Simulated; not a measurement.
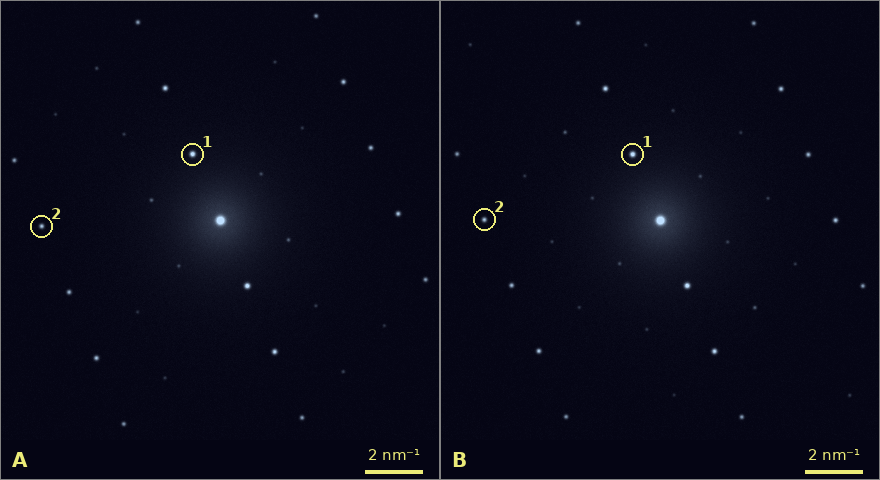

Kinematic electron diffraction patterns (300 kV, B = 0.5 Å², same scale) along [011] of the run's own cell, for the start and the end of one relaxation of Cs3C2 with DFT r2SCAN, scalar-relativistic, plane waves, PAW. k mesh 12×12×6. The start is a generated model structure, and the relaxation ends in the nearest stationary point of its symmetry, not necessarily the ground state. Spot 1 is 0 -1 1 and spot 2 is 3 -2 2 in both.

Start structure:

```
CELL_PARAMETERS angstrom
5.29520 0.00000 0.00000
-2.64760 4.58577 0.00000
0.00000 0.00000 7.91864
ATOMIC_POSITIONS crystal
Cs 0.00000 0.00000 0.00000
Cs 0.33333 0.66667 0.66105
Cs 0.66667 0.33333 0.33895
C 0.33333 0.66667 0.22068
C 0.66667 0.33333 0.77932
```

### Which pattern belongs to the start structure, and which to the relaxed one?

A is the start: its cell gives d(1) = 3.968 Å, d(2) = 1.588 Å and an angle of 69.5°. B is the relaxed structure, with d(1) = 3.982 Å (+0.3 %), d(2) = 1.612 Å (+1.6 %) and 67.4°.

### What did the relaxation do to the structure and the energy?

The volume changed by -1.1 % to 38.03 Å³ an atom; with the mean shift removed, the atoms moved by up to 0.13 Å relative to the cell; the space group stayed P-3m1 (No. 164); the free energy fell by 3.5 meV an atom. Relaxed cell: a = 5.497 Å, b = 5.497 Å, c = 7.267 Å, α = 90.00°, β = 90.00°, γ = 120.00°.

The r2SCAN cell relaxation behind this (5 atoms in its input) took 26 min on one thread of Arm Neoverse V1, with a peak memory of 1.5 GiB. Command: `dft run input.yaml --threads 1 --pin off --max-ram 2560MiB --backend cpu --events-out ev --progress --plain --runs-dir out`. The host was shared with other jobs. The program was a development build.
